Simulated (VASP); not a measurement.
# RbBr in VASP: how settings move the PBE single point

Aim: see what changed inputs do to the PBE single point of RbBr (zincblende), under -1.5 % strain along z alone. This is a trial cell built on a prototype, not taken from a measured structure, and it needn't be the compound's ground state.

The runs shown are made with VASP 6.6.1. PAW datasets, plane waves. No spin polarisation (in the reference) and no zero-point or thermal motion; the cell was built from a prototype and may be hypothetical.

### 1 The system as given

The cell comes from an earlier relaxation with r2SCAN in another program, then strained, with the atoms relaxed again. Some of the altered inputs switch spin polarisation on.

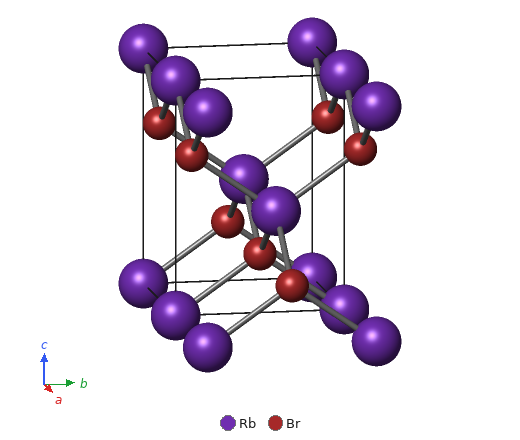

View slightly off an axis; rubidium purple, bromine red. 2×1×1 conventional cells are drawn.

The structure in full:

```cif
data_structure
_symmetry_space_group_name_H-M 'P 1'
_symmetry_Int_Tables_number 1
_cell_length_a 5.4314
_cell_length_b 5.4314
_cell_length_c 5.4723
_cell_angle_alpha 59.751
_cell_angle_beta 59.751
_cell_angle_gamma 60.499
_cell_volume 114.14
loop_
_atom_site_label
_atom_site_type_symbol
_atom_site_fract_x
_atom_site_fract_y
_atom_site_fract_z
_atom_site_occupancy
Rb1 Rb 0.00000 0.00000 0.00000 1
Br1 Br 0.25000 0.25000 0.25000 1
```

### 2 Baseline

The input, INCAR:

```
ENCUT = 520.000000
SIGMA = 0.020000
EDIFF = 1.00e-07
GGA = PE
PREC = Accurate
IBRION = -1
ISIF = 2
ISMEAR = -1
NBANDS = 15
NELM = 120
NSW = 0
LASPH = .TRUE.
LCHARG = .FALSE.
LWAVE = .FALSE.
LREAL = .FALSE.
```

The input, KPOINTS:

```
KPOINTS created by Atomic Simulation Environment
0
Gamma
6 6 6
0 0 0
```

The input, POSCAR:

```
Rb Br
 1.0000000000000000
     0.0000000000000000    3.8694968645999999    3.8114544117000002
     3.8694968645999999    0.0000000000000000    3.8114544117000002
     3.8694968645999999    3.8694968645999999    0.0000000000000000
 Rb  Br
   1   1
Cartesian
  0.0000000000000000  0.0000000000000000  0.0000000000000000
  1.9347484322999999  1.9347484322999999  1.9057272058500001
```

A file KPOINTS_OPT adds named points for the levels; it doesn't enter the self-consistent loop.

Potentials: the recommended PBE PAW datasets, 16 valence electrons.

The run is started by

```console
mpirun -np 1 vasp_std
```

The closing lines of the self-consistent loop in OSZICAR:

```text
DAV:  12    -0.592469394411E+01   -0.11752E-04   -0.21642E-05   928   0.350E-02    0.263E-03
DAV:  13    -0.592469418434E+01   -0.24023E-06   -0.52132E-07  1283   0.449E-03    0.182E-03
DAV:  14    -0.592469423162E+01   -0.47276E-07   -0.27343E-07   935   0.310E-03
   1 F= -.59246942E+01 E0= -.59246942E+01  d E =-.345889E-10
```

It took 44 s on 1 MPI rank of Intel Xeon Platinum 8488C, shared host; peak memory 0.28 GiB.

It gives: energy (σ→0) -5.9247 eV, pressure 0.33 GPa, gap on the mesh 4.09 eV.

### 3 Variant 1

INCAR, as its differences from that of step 2:

```diff
@@ -9,3 +9,2 @@
 NBANDS = 15
-NELM = 120
 NSW = 0
@@ -15 +14,3 @@
 LREAL = .FALSE.
+ADDGRID = .TRUE.
+NELM = 75
```

KPOINTS is that of step 2.

POSCAR is that of step 2.

The run is started by

```console
mpirun -np 1 vasp_std
```

Standard output, without the iteration lines:

```text
POSCAR found type information on POSCAR RbBr
 POSCAR found :  2 types and       2 ions
 LDA part: xc-table for (Slater+PW92), standard interpolation
 POSCAR, INCAR and KPOINTS ok, starting setup
 FFT: planning ... GRIDC
 FFT: planning ... GRID_SOFT
 FFT: planning ... GRID
 WAVECAR not read
 entering main loop
```

OSZICAR:

```text
N       E                     dE             d eps       ncg     rms          rms(c)
DAV:   1     0.924199871130E+02    0.92420E+02   -0.61588E+03   900   0.872E+02
DAV:   2     0.232476248523E+01   -0.90095E+02   -0.82298E+02  1239   0.160E+02
DAV:   3    -0.606551983754E+01   -0.83903E+01   -0.83532E+01  1208   0.508E+01
DAV:   4    -0.631372302064E+01   -0.24820E+00   -0.24815E+00  1385   0.840E+00
DAV:   5    -0.631543298543E+01   -0.17100E-02   -0.17100E-02  1230   0.731E-01    0.291E+00
DAV:   6    -0.594848052439E+01    0.36695E+00   -0.45820E-01  1152   0.271E+00    0.191E+00
DAV:   7    -0.589793855569E+01    0.50542E-01   -0.23373E-01  1208   0.199E+00    0.972E-01
DAV:   8    -0.591991465844E+01   -0.21976E-01   -0.24534E-02  1170   0.819E-01    0.149E-01
DAV:   9    -0.592303247265E+01   -0.31178E-02   -0.32934E-03  1012   0.264E-01    0.119E-01
DAV:  10    -0.592465058829E+01   -0.16181E-02   -0.10415E-03   914   0.202E-01    0.218E-02
DAV:  11    -0.592468363059E+01   -0.33042E-04   -0.10273E-04  1145   0.537E-02    0.912E-03
DAV:  12    -0.592469538272E+01   -0.11752E-04   -0.21642E-05   928   0.350E-02    0.263E-03
DAV:  13    -0.592469562294E+01   -0.24022E-06   -0.52133E-07  1283   0.449E-03    0.182E-03
DAV:  14    -0.592469567014E+01   -0.47206E-07   -0.27343E-07   935   0.310E-03
   1 F= -.59246957E+01 E0= -.59246957E+01  d E =-.345887E-10
```

OUTCAR, selected sections:

```text
k-points           NKPTS =     30   k-points in BZ     NKDIM =     30   number of bands    NBANDS=     15

   NELECT =      16.0000    total number of electrons

   dimension x,y,z NGX =    40 NGY =   40 NGZ =   42
   dimension x,y,z NGXF=    80 NGYF=   80 NGZF=   84

  energy-cutoff  :      520.00
  volume of cell :      114.14
      direct lattice vectors                 reciprocal lattice vectors
     0.000000000  3.869496865  3.811454412    -0.129215766  0.129215766  0.131183518
     3.869496865  0.000000000  3.811454412     0.129215766 -0.129215766  0.131183518
     3.869496865  3.869496865  0.000000000     0.129215766  0.129215766 -0.131183518

 k-points in reciprocal lattice and weights: KPOINTS created by Atomic Simulation Env
   0.00000000  0.00000000  0.00000000       0.005
   0.16666667 -0.00000000  0.00000000       0.037
   0.33333333 -0.00000000  0.00000000       0.037
   0.50000000 -0.00000000  0.00000000       0.019
   0.16666667  0.16666667  0.00000000       0.009
   0.33333333  0.16666667  0.00000000       0.037
   0.50000000  0.16666667  0.00000000       0.037
  -0.33333333  0.16666667  0.00000000       0.037
[... 22 more k-points ...]

 E-fermi :  -2.5858

 k-point     1 :       0.0000    0.0000    0.0000
  band No.  band energies     occupation
      1     -27.5993      2.00000
      2     -14.9290      2.00000
      3     -11.7103      2.00000
      4     -11.7087      2.00000
      5     -11.7087      2.00000
      6      -3.1425      2.00000
      7      -3.1425      2.00000
      8      -3.1382      2.00000
      9       1.0495      0.00000
     10       5.0853      0.00000
     11       5.1850      0.00000
     12       6.0964      0.00000
     13       6.0964      0.00000
     14       6.1742      0.00000
     15       7.1306      0.00000

 k-point     2 :       0.1667   -0.0000    0.0000
  band No.  band energies     occupation
      1     -27.5987      2.00000
      2     -14.9409      2.00000
      3     -11.7130      2.00000
      4     -11.7121      2.00000
      5     -11.6961      2.00000
      6      -3.2121      2.00000
      7      -3.1306      2.00000
      8      -3.1260      2.00000
      9       1.4465      0.00000
     10       4.8467      0.00000
     11       4.9173      0.00000
     12       5.7569      0.00000
     13       6.3110      0.00000
     14       6.5680      0.00000
     15       6.6191      0.00000

 k-point     3 :       0.3333   -0.0000    0.0000
  band No.  band energies     occupation
      1     -27.5976      2.00000
      2     -14.9643      2.00000
      3     -11.7192      2.00000
      4     -11.7189      2.00000
      5     -11.6712      2.00000
      6      -3.3159      2.00000
      7      -3.1076      2.00000
      8      -3.0999      2.00000
      9       2.3563      0.00000
     10       4.5253      0.00000
     11       4.7230      0.00000
     12       4.7779      0.00000
     13       6.1607      0.00000
     14       6.4203      0.00000
     15       6.4458      0.00000

[... the tables of k-points 4 to 30 left out ...]

  Total        0.2328460      0.2328460      0.2328985      0.0000000      0.0000000     -0.0000000
  in kB        3.2685088      3.2685088      3.2692450      0.0000000      0.0000000     -0.0000000
  external PRESSURE =       3.2687542 kB  Pullay stress =       0.0000000 kB

 POSITION                                       TOTAL-FORCE (eV/Angst)
 -----------------------------------------------------------------------------------
      0.00000      0.00000      0.00000        -0.000000     -0.000000      0.000000
      1.93475      1.93475      1.90573         0.000000      0.000000     -0.000000
 -----------------------------------------------------------------------------------
    total drift:                               -0.000000     -0.000000     -0.000000

  FREE ENERGIE OF THE ION-ELECTRON SYSTEM (eV)
  ---------------------------------------------------
  free  energy   TOTEN  =        -5.9246956701 eV

  energy  without entropy=       -5.9246956701  energy(sigma->0) =       -5.92469567
```

Run time: 60 s. Hardware: 1 MPI rank of Intel Xeon Platinum 8488C, shared host; peak memory 0.35 GiB.

Changed: ADDGRID = .TRUE., NELM = 75. The run ends normally. Against the reference the energy moves by less than 0.1 meV/atom.

### 4 Variant 2

INCAR, as its differences from that of step 2:

```diff
@@ -9,3 +9,2 @@
 NBANDS = 15
-NELM = 120
 NSW = 0
@@ -15 +14,5 @@
 LREAL = .FALSE.
+IVDW = 11
+ISPIN = 2
+MAGMOM = 1 1
+NELM = 87
```

KPOINTS is that of step 2.

POSCAR is that of step 2.

The run is started by

```console
mpirun -np 1 vasp_std
```

Standard output, without the iteration lines:

```text
POSCAR found type information on POSCAR RbBr
 POSCAR found :  2 types and       2 ions
 LDA part: xc-table for (Slater+PW92), standard interpolation
 POSCAR, INCAR and KPOINTS ok, starting setup
 FFT: planning ... GRIDC
 FFT: planning ... GRID_SOFT
 FFT: planning ... GRID
 WAVECAR not read
 entering main loop
```

OSZICAR:

```text
N       E                     dE             d eps       ncg     rms          rms(c)
DAV:   1     0.933877215293E+02    0.93388E+02   -0.62256E+03  1800   0.866E+02
DAV:   2     0.262450115524E+01   -0.90763E+02   -0.82834E+02  2456   0.159E+02
DAV:   3    -0.569790743717E+01   -0.83224E+01   -0.82849E+01  2416   0.508E+01
DAV:   4    -0.594957227390E+01   -0.25166E+00   -0.25161E+00  2753   0.841E+00
DAV:   5    -0.595129060298E+01   -0.17183E-02   -0.17183E-02  2494   0.733E-01    0.524E+00
DAV:   6    -0.589304995091E+01    0.58241E-01   -0.63092E-01  2101   0.382E+00    0.219E+00
DAV:   7    -0.588440900148E+01    0.86409E-02   -0.21380E-01  1814   0.231E+00    0.145E+00
DAV:   8    -0.590687035233E+01   -0.22461E-01   -0.39705E-02  2262   0.110E+00    0.776E-01
DAV:   9    -0.591589195933E+01   -0.90216E-02   -0.73655E-03  1870   0.596E-01    0.341E-01
DAV:  10    -0.592256626407E+01   -0.66743E-02   -0.39100E-03  1884   0.466E-01    0.141E-01
DAV:  11    -0.592380603745E+01   -0.12398E-02   -0.51165E-04  2066   0.174E-01    0.101E-01
DAV:  12    -0.592451873548E+01   -0.71270E-03   -0.29420E-04  1814   0.118E-01    0.387E-02
DAV:  13    -0.592468525958E+01   -0.16652E-03   -0.13373E-04  1828   0.828E-02    0.812E-03
DAV:  14    -0.592469186032E+01   -0.66007E-05   -0.14963E-05  2003   0.291E-02    0.498E-03
DAV:  15    -0.592469813040E+01   -0.62701E-05   -0.19848E-05  1800   0.308E-02    0.203E-03
DAV:  16    -0.592469491984E+01    0.32106E-05   -0.12564E-05  1800   0.232E-02    0.715E-04
DAV:  17    -0.592469472728E+01    0.19256E-06   -0.35388E-06  1814   0.124E-02    0.328E-04
DAV:  18    -0.592469453649E+01    0.19078E-06   -0.22356E-06  1828   0.988E-03    0.183E-04
DAV:  19    -0.592469427473E+01    0.26177E-06   -0.67176E-07  1812   0.535E-03    0.477E-05
DAV:  20    -0.592469425592E+01    0.18807E-07   -0.52654E-08  1768   0.146E-03
   1 F= -.62169598E+01 E0= -.62169598E+01  d E =-.346051E-10  mag=     0.0000
```

OUTCAR, selected sections:

```text
k-points           NKPTS =     30   k-points in BZ     NKDIM =     30   number of bands    NBANDS=     15

   NELECT =      16.0000    total number of electrons

   dimension x,y,z NGX =    40 NGY =   40 NGZ =   42
   dimension x,y,z NGXF=    80 NGYF=   80 NGZF=   84

  energy-cutoff  :      520.00
  volume of cell :      114.14
      direct lattice vectors                 reciprocal lattice vectors
     0.000000000  3.869496865  3.811454412    -0.129215766  0.129215766  0.131183518
     3.869496865  0.000000000  3.811454412     0.129215766 -0.129215766  0.131183518
     3.869496865  3.869496865  0.000000000     0.129215766  0.129215766 -0.131183518

 k-points in reciprocal lattice and weights: KPOINTS created by Atomic Simulation Env
   0.00000000  0.00000000  0.00000000       0.005
   0.16666667 -0.00000000  0.00000000       0.037
   0.33333333 -0.00000000  0.00000000       0.037
   0.50000000 -0.00000000  0.00000000       0.019
   0.16666667  0.16666667  0.00000000       0.009
   0.33333333  0.16666667  0.00000000       0.037
   0.50000000  0.16666667  0.00000000       0.037
  -0.33333333  0.16666667  0.00000000       0.037
[... 22 more k-points ...]

 E-fermi :  -2.5858

 k-point     1 :       0.0000    0.0000    0.0000
  band No.  band energies     occupation
      1     -27.5993      1.00000
      2     -14.9290      1.00000
      3     -11.7103      1.00000
      4     -11.7087      1.00000
      5     -11.7087      1.00000
      6      -3.1425      1.00000
      7      -3.1425      1.00000
      8      -3.1382      1.00000
      9       1.0495      0.00000
     10       5.0853      0.00000
     11       5.1849      0.00000
     12       6.0964      0.00000
     13       6.0964      0.00000
     14       6.1742      0.00000
     15       7.1306      0.00000

 k-point     2 :       0.1667   -0.0000    0.0000
  band No.  band energies     occupation
      1     -27.5987      1.00000
      2     -14.9409      1.00000
      3     -11.7130      1.00000
      4     -11.7121      1.00000
      5     -11.6961      1.00000
      6      -3.2121      1.00000
      7      -3.1306      1.00000
      8      -3.1260      1.00000
      9       1.4465      0.00000
     10       4.8466      0.00000
     11       4.9173      0.00000
     12       5.7569      0.00000
     13       6.3109      0.00000
     14       6.5680      0.00000
     15       6.6191      0.00000

 k-point     3 :       0.3333   -0.0000    0.0000
  band No.  band energies     occupation
      1     -27.5976      1.00000
      2     -14.9643      1.00000
      3     -11.7192      1.00000
      4     -11.7189      1.00000
      5     -11.6712      1.00000
      6      -3.3159      1.00000
      7      -3.1076      1.00000
      8      -3.1000      1.00000
      9       2.3562      0.00000
     10       4.5253      0.00000
     11       4.7230      0.00000
     12       4.7778      0.00000
     13       6.1607      0.00000
     14       6.4203      0.00000
     15       6.4458      0.00000

[... the tables of k-points 4 to 30 left out ...]

  Total       0.09046     0.09046     0.08498     0.00000    -0.00000     0.00000
  in kB       1.26984     1.26984     1.19288     0.00000    -0.00000     0.00000
  external pressure =        1.24 kB  Pullay stress =        0.00 kB

 POSITION                                       TOTAL-FORCE (eV/Angst)
 -----------------------------------------------------------------------------------
      0.00000      0.00000      0.00000        -0.000000     -0.000000     -0.000000
      1.93475      1.93475      1.90573         0.000000      0.000000      0.000000
 -----------------------------------------------------------------------------------
    total drift:                                0.000000      0.000000      0.000000

  FREE ENERGIE OF THE ION-ELECTRON SYSTEM (eV)
  ---------------------------------------------------
  free  energy   TOTEN  =        -6.2169597567 eV

  energy  without entropy=       -6.2169597566  energy(sigma->0) =       -6.21695976
```

Run time: 1.7 min. Hardware: 1 MPI rank of Intel Xeon Platinum 8488C, shared host; peak memory 0.36 GiB.

Changed: IVDW = 11, ISPIN = 2, MAGMOM = 1 1, NELM = 87. VASP runs to the end. Its total energy is on another scale than the reference's. The dispersion term adds attraction between the atoms and leaves the bands as they are. The run starts with moments and ends with 0.00 μB a cell: no net moment is left.

### 5 Variant 3

INCAR, as its differences from that of step 2:

```diff
@@ -9,3 +9,2 @@
 NBANDS = 15
-NELM = 120
 NSW = 0
@@ -15 +14,3 @@
 LREAL = .FALSE.
+NELECT = 16.1
+NELM = 96
```

KPOINTS is that of step 2.

POSCAR is that of step 2.

The run is started by

```console
mpirun -np 1 vasp_std
```

Standard output, without the iteration lines:

```text
POSCAR found type information on POSCAR RbBr
 POSCAR found :  2 types and       2 ions
 LDA part: xc-table for (Slater+PW92), standard interpolation
 POSCAR, INCAR and KPOINTS ok, starting setup
 FFT: planning ... GRIDC
 FFT: planning ... GRID_SOFT
 FFT: planning ... GRID
 WAVECAR not read
 entering main loop
 the old and the new charge density differ
    0.308E+00
```

OSZICAR:

```text
N       E                     dE             d eps       ncg     rms          rms(c)
DAV:   1     0.929863646435E+02    0.92986E+02   -0.61873E+03   900   0.875E+02
DAV:   2     0.246273971704E+01   -0.90524E+02   -0.82792E+02  1239   0.160E+02
DAV:   3    -0.597758444247E+01   -0.84403E+01   -0.84038E+01  1208   0.511E+01
DAV:   4    -0.622790502783E+01   -0.25032E+00   -0.25026E+00  1385   0.845E+00
DAV:   5    -0.622962852065E+01   -0.17235E-02   -0.17235E-02  1230   0.736E-01    0.308E+00
DAV:   6    -0.582334436257E+01    0.40628E+00   -0.48572E-01  1152   0.275E+00    0.195E+00
DAV:   7    -0.577013548140E+01    0.53209E-01   -0.21221E-01  1173   0.191E+00    0.985E-01
DAV:   8    -0.578518336042E+01   -0.15048E-01   -0.22910E-02  1255   0.765E-01    0.141E-01
DAV:   9    -0.578784714232E+01   -0.26638E-02   -0.29904E-03  1068   0.234E-01    0.105E-01
DAV:  10    -0.578902233081E+01   -0.11752E-02   -0.10611E-03   964   0.158E-01    0.192E-02
DAV:  11    -0.578914018009E+01   -0.11785E-03   -0.13033E-04  1026   0.539E-02    0.139E-02
DAV:  12    -0.578917157319E+01   -0.31393E-04   -0.62980E-05   942   0.342E-02    0.288E-03
DAV:  13    -0.578917209316E+01   -0.51998E-06   -0.10631E-06  1327   0.432E-03    0.195E-03
DAV:  14    -0.578917267846E+01   -0.58530E-06   -0.65964E-07   934   0.399E-03    0.393E-04
DAV:  15    -0.578917272917E+01   -0.50702E-07   -0.35160E-08   828   0.992E-04
   1 F= -.57891727E+01 E0= -.57888239E+01  d E =-.697572E-03
```

Parts of OUTCAR:

```text
k-points           NKPTS =     30   k-points in BZ     NKDIM =     30   number of bands    NBANDS=     15

   NELECT =      16.1000    total number of electrons

   dimension x,y,z NGX =    40 NGY =   40 NGZ =   42
   dimension x,y,z NGXF=    80 NGYF=   80 NGZF=   84

  energy-cutoff  :      520.00
  volume of cell :      114.14
      direct lattice vectors                 reciprocal lattice vectors
     0.000000000  3.869496865  3.811454412    -0.129215766  0.129215766  0.131183518
     3.869496865  0.000000000  3.811454412     0.129215766 -0.129215766  0.131183518
     3.869496865  3.869496865  0.000000000     0.129215766  0.129215766 -0.131183518

 k-points in reciprocal lattice and weights: KPOINTS created by Atomic Simulation Env
   0.00000000  0.00000000  0.00000000       0.005
   0.16666667 -0.00000000  0.00000000       0.037
   0.33333333 -0.00000000  0.00000000       0.037
   0.50000000 -0.00000000  0.00000000       0.019
   0.16666667  0.16666667  0.00000000       0.009
   0.33333333  0.16666667  0.00000000       0.037
   0.50000000  0.16666667  0.00000000       0.037
  -0.33333333  0.16666667  0.00000000       0.037
[... 22 more k-points ...]

 E-fermi :   1.4094

 k-point     1 :       0.0000    0.0000    0.0000
  band No.  band energies     occupation
      1     -27.6367      2.00000
      2     -14.9830      2.00000
      3     -11.7475      2.00000
      4     -11.7460      2.00000
      5     -11.7460      2.00000
      6      -3.1957      2.00000
      7      -3.1957      2.00000
      8      -3.1914      2.00000
      9       0.8943      2.00000
     10       5.0241      0.00000
     11       5.1247      0.00000
     12       6.0014      0.00000
     13       6.0014      0.00000
     14       6.0817      0.00000
     15       7.0561      0.00000

 k-point     2 :       0.1667   -0.0000    0.0000
  band No.  band energies     occupation
      1     -27.6361      2.00000
      2     -14.9949      2.00000
      3     -11.7502      2.00000
      4     -11.7495      2.00000
      5     -11.7335      2.00000
      6      -3.2678      2.00000
      7      -3.1838      2.00000
      8      -3.1792      2.00000
      9       1.2926      1.99418
     10       4.7715      0.00000
     11       4.8425      0.00000
     12       5.6203      0.00000
     13       6.2304      0.00000
     14       6.4982      0.00000
     15       6.5522      0.00000

 k-point     3 :       0.3333   -0.0000    0.0000
  band No.  band energies     occupation
      1     -27.6349      2.00000
      2     -15.0181      2.00000
      3     -11.7565      2.00000
      4     -11.7563      2.00000
      5     -11.7090      2.00000
      6      -3.3743      2.00000
      7      -3.1608      2.00000
      8      -3.1531      2.00000
      9       2.2023      0.00000
     10       4.3736      0.00000
     11       4.6380      0.00000
     12       4.6937      0.00000
     13       6.0670      0.00000
     14       6.3607      0.00000
     15       6.3860      0.00000

[... the tables of k-points 4 to 30 left out ...]

  Total        0.6344361      0.6344361      0.6300487      0.0000000     -0.0000000      0.0000000
  in kB        8.9057134      8.9057134      8.8441271      0.0000000     -0.0000000      0.0000000
  external PRESSURE =       8.8851846 kB  Pullay stress =       0.0000000 kB

 POSITION                                       TOTAL-FORCE (eV/Angst)
 -----------------------------------------------------------------------------------
      0.00000      0.00000      0.00000         0.000000      0.000000      0.000000
      1.93475      1.93475      1.90573        -0.000000     -0.000000     -0.000000
 -----------------------------------------------------------------------------------
    total drift:                                0.000000      0.000000      0.000000

  FREE ENERGIE OF THE ION-ELECTRON SYSTEM (eV)
  ---------------------------------------------------
  free  energy   TOTEN  =        -5.7891727292 eV

  energy  without entropy=       -5.7884751567  energy(sigma->0) =       -5.78882394
```

It took 40 s on 1 MPI rank of Intel Xeon Platinum 8488C, shared host; peak memory 0.24 GiB.

Changed: NELECT = 16.1, NELM = 96. VASP runs to the end. Its total energy is on another scale than the reference's; the pressure goes from 0.3 to 0.9 GPa. The pressure of a charged cell depends on the background and is no physical response. The cell is charged, with a uniform background to balance it.

(Continued in part 2 of 2.)
